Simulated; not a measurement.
# TaN/SiC/TaN, plane by plane

A film of SiC between TaN on both sides, with empty space beyond the electrodes. The atoms were relaxed with PBE.

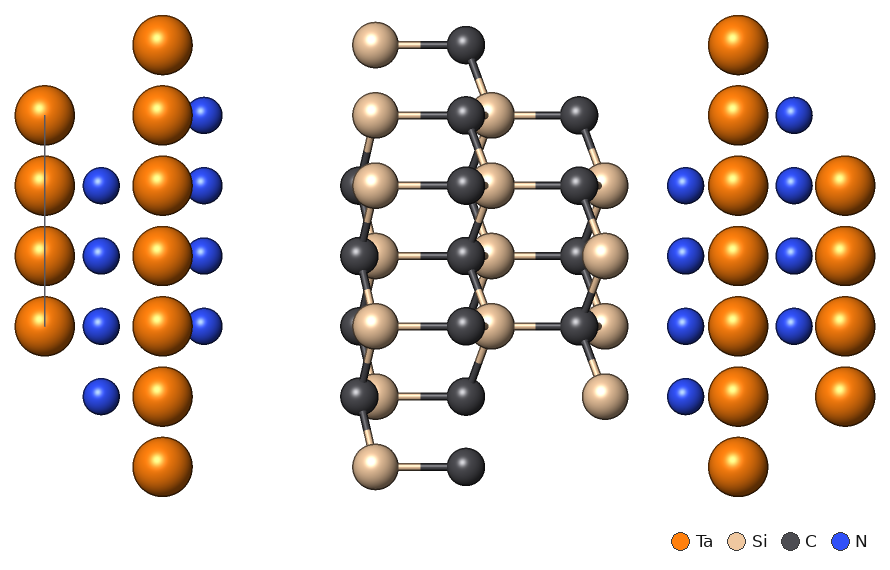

SiC has the zinc-blende structure here. Left to right the picture shows four planes of TaN, six planes that each hold Si or C, and four planes of TaN. From its first to its last plane the SiC film measures 5.46 Å. Next to it the electrodes' nearest planes stand 3.45 Å away on the left and 1.79 Å on the right. To share one net in the plane, the materials are stretched (+) or compressed (−) along the interface: SiC by +0.9 %.

| plane | atoms | distance to the next (Å) |
| --- | --- | --- |
| 1 | 1 Ta | 1.25 |
| 2 | 1 N | 1.36 |
| 3 | 1 Ta | 0.92 |
| 4 | 1 N | 3.45 |
| 5 | 1 C | 0.36 |
| 6 | 1 Si | 2.01 |
| 7 | 1 C | 0.57 |
| 8 | 1 Si | 1.94 |
| 9 | 1 C | 0.58 |
| 10 | 1 Si | 1.79 |
| 11 | 1 N | 1.17 |
| 12 | 1 Ta | 1.24 |
| 13 | 1 N | 1.14 |
| 14 | 1 Ta |  |

Measured cost: 61 s on 4 threads of Arm Neoverse V1, shared host (relaxation of atoms, PBE, Ta4Si3C3N4, 14 atoms, k-mesh 8×8×1, cutoff 420 eV).
